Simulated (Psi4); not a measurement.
# Optimise calculation of CCuO

The run: optimise calculation of CCuO (Cu(CO)), multiplicity 2. Method and program: SVWN-RPA/def2-SVP, UKS (Psi4 1.11).

The run did not end well. The geometry comes from this level: GFN2-xTB.

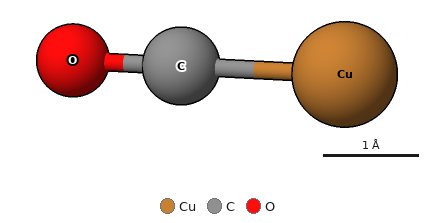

**Figure 1.** The structure (ball-and-stick view, seen at a tilt). Sticks mark near contacts. Bond lengths as drawn: C–Cu 1.81 Å and C–O 1.20 Å.

**Input (run.py)**
```python
import numpy as np
from ase.calculators.psi4 import Psi4
from ase.io import read
from ase.optimize import BFGS

mol = read('ccuo.xyz')
calc = Psi4(atoms=mol, method='svwn', basis='def2-SVP', memory='1600MB', num_threads=1, charge=0, multiplicity=2, label='psi4-calc', reference='uks')
mol.calc = calc

opt = BFGS(mol)
done = opt.run(fmax=0.02, steps=40)
print('converged:', done)
for s, p in zip(mol.symbols, mol.positions):
    print(f'{s:2s} {p[0]:12.6f} {p[1]:12.6f} {p[2]:12.6f}')
```

**File ccuo.xyz**
```
3
CCuO
Cu    -0.015250     0.020630    -1.608240
C      0.002160    -0.002740     0.204610
O      0.013100    -0.017890     1.403630
```

Machine: 1 thread of AMD EPYC (Zen 5), 176 GiB of memory available, shared host.

Command:
```bash
python run.py
```

**What the program printed**
```
gradient() will perform analytic gradient computation.

   => Loading Basis Set <=

    Name: DEF2-SVP
    Role: ORBITAL
    Keyword: BASIS

         ---------------------------------------------------------
                                   SCF
                              UKS Reference
                        1 Threads,   1525 MiB Core
         ---------------------------------------------------------

  ==> Geometry <==

    Molecular point group: c1
    Full point group: C1

    Geometry (in Angstrom), charge = 0, multiplicity = 2:

       Center              X                  Y                   Z               Mass
    ------------   -----------------  -----------------  -----------------  -----------------
         CU          -0.007284898345     0.009860532524    -0.769086373915    62.929597720000
         C            0.010125101655    -0.013509467476     1.043763626085    12.000000000000
         O            0.021065101655    -0.028659467476     2.242783626085    15.994914619570

  Running in c1 symmetry.

  Rotational constants: A = 11887048.27346  B =      0.12890  C =      0.12890 [cm^-1]
  Rotational constants: A = 356364742026.48224  B =   3864.20983  C =   3864.20978 [MHz]
  Nuclear repulsion =  112.723078028422719

  Charge       = 0
  Multiplicity = 2
  Electrons    = 43
  Nalpha       = 22
  Nbeta        = 21

  ==> Algorithm <==

  SCF Algorithm Type is DF.
  DIIS enabled.
  MOM disabled.
  Fractional occupation disabled.
  Guess Type is SAD.
  Energy threshold   = 1.00e-08
  Density threshold  = 1.00e-08
  Integral threshold = 1.00e-12

  ==> Primary Basis <==

  Basis Set: DEF2-SVP
    Blend: DEF2-SVP
    Number of shells: 23
    Number of basis functions: 59
    Number of Cartesian functions: 66
    Spherical Harmonics?: true
    Max angular momentum: 3

  ==> DFT Potential <==

   => LibXC <=

    Version 7.1.2

   => Composite Functional: SVWN <=

    Slater exchange
    Vosko, Wilk & Nusair (VWN5_RPA)

    Deriv               =              1
    GGA                 =          FALSE
    Meta                =          FALSE

    Exchange Hybrid     =          FALSE
    MP2 Hybrid          =          FALSE

   => Exchange Functionals <=

    1.0000         XC_LDA_X

   => Correlation Functionals <=

    1.0000   XC_LDA_C_VWN_RPA

   => LibXC Density Thresholds  <==

    XC_LDA_C_VWN_RPA:  1.00E-15
    XC_LDA_X:  1.00E-15

   => Molecular Quadrature <=

    Radial Scheme          =       TREUTLER
    Pruning Scheme         =           NONE
    Nuclear Scheme         =       TREUTLER

    Blocking Scheme        =         OCTREE
    BS radius alpha        =              1
    Pruning alpha          =              1
    Radial Points          =             75
    Spherical Points       =            302
    Total Points           =          65831
    Total Blocks           =            562
    Max Points             =            256
    Max Functions          =             58
    Weights Tolerance      =       1.00E-15

   => Loading Basis Set <=

    Name: (DEF2-SVP AUX)
    Role: JKFIT
    Keyword: DF_BASIS_SCF

  ==> Integral Setup <==

  DFHelper Memory: AOs need 0.013 GiB; user supplied 1.097 GiB.
  SCF_SUBTYPE=INCORE selected. In-core MEM_DF algorithm will be used.
  Using in-core AOs.

  ==> MemDFJK: Density-Fitted J/K Matrices <==

    J tasked:                   Yes
    K tasked:                    No
    wK tasked:                   No
    Memory [MiB]:              1123
    Algorithm:                 Core
    Schwarz Cutoff:           1E-12
    Mask sparsity (%):       3.4473
    Fitting Condition:        1E-10

   => Auxiliary Basis Set <=

  Basis Set: (DEF2-SVP AUX)
    Blend: DEF2-UNIVERSAL-JKFIT
    Number of shells: 108
    Number of basis functions: 416
    Number of Cartesian functions: 559
    Spherical Harmonics?: true
    Max angular momentum: 6

  Cached 100.0% of DFT collocation blocks in 0.021 [GiB].

  Minimum eigenvalue in the overlap matrix is 7.0330379086E-03.
  Reciprocal condition number of the overlap matrix is 1.9721487256E-03.
    Using symmetric orthogonalization.

  ==> Pre-Iterations <==

  SCF Guess: Superposition of Atomic Densities via on-the-fly atomic UHF (no occupation information).

   -------------------------
    Irrep   Nso     Nmo
   -------------------------
     A         59      59
   -------------------------
    Total      59      59
   -------------------------

  ==> Iterations <==

                           Total Energy        Delta E     RMS |[F,P]|

   @DF-UKS iter SAD: -1748.07364366545380   -1.74807e+03   0.00000e+00
   @DF-UKS iter   1: -1748.37815776448952   -3.04514e-01   3.63735e-02 DIIS/ADIIS
   @DF-UKS iter   2: -1714.61968197083479    3.37585e+01   8.89172e-02 DIIS/ADIIS
   @DF-UKS iter   3: -1749.35471452849811   -3.47350e+01   3.94461e-02 DIIS/ADIIS
   @DF-UKS iter   4: -1750.36708523834773   -1.01237e+00   1.31710e-02 DIIS/ADIIS
   @DF-UKS iter   5: -1750.57981945802317   -2.12734e-01   9.26645e-03 DIIS/ADIIS
   @DF-UKS iter   6: -1750.67322717327306   -9.34077e-02   5.23607e-03 DIIS/ADIIS
   @DF-UKS iter   7: -1750.59424093278835    7.89862e-02   6.25654e-03 DIIS/ADIIS
   @DF-UKS iter   8: -1750.71267951824029   -1.18439e-01   1.67531e-03 DIIS/ADIIS
   @DF-UKS iter   9: -1750.71805127792049   -5.37176e-03   4.92552e-04 DIIS/ADIIS
[... 81 lines of further cycles ...]
   @DF-UKS iter  91: -1750.62075380502552   -1.75088e-03   4.96411e-03 DIIS/ADIIS
   @DF-UKS iter  92: -1750.62041447924344    3.39326e-04   4.97346e-03 DIIS/ADIIS
   @DF-UKS iter  93: -1750.62064871579673   -2.34237e-04   4.96740e-03 DIIS/ADIIS
   @DF-UKS iter  94: -1750.63036202915100   -9.71331e-03   4.77299e-03 DIIS/ADIIS
   @DF-UKS iter  95: -1750.63154864191938   -1.18661e-03   4.74830e-03 DIIS/ADIIS
   @DF-UKS iter  96: -1750.67986104866236   -4.83124e-02   3.25539e-03 DIIS/ADIIS
   @DF-UKS iter  97: -1750.68505039965885   -5.18935e-03   3.96086e-03 DIIS/ADIIS
   @DF-UKS iter  98: -1750.71339794939081   -2.83475e-02   1.37224e-03 DIIS/ADIIS
   @DF-UKS iter  99: -1750.71611938803744   -2.72144e-03   9.96182e-04 DIIS/ADIIS
   @DF-UKS iter 100: -1750.71801189568191   -1.89251e-03   3.94505e-04 DIIS/ADIIS

PsiException: Could not converge SCF iterations in 100 iterations.

  Failed to converge.
```

**Standard output**
```
Traceback (most recent call last):
  [frames left out]
psi4.driver.p4util.exceptions.SCFConvergenceError: Could not converge SCF iterations in 100 iterations.
```

**Outcome**

```json
{"quantity": "outcome", "value": "not converged"}
{"quantity": "wall time", "value": "9.3 s"}
{"quantity": "peak memory", "value": "0.28 GiB"}
```

**What went wrong**

The run did not converge: “psi4.driver.p4util.exceptions.SCFConvergenceError: Could not converge SCF iterations in 100 iterations.” Its last values are not results.
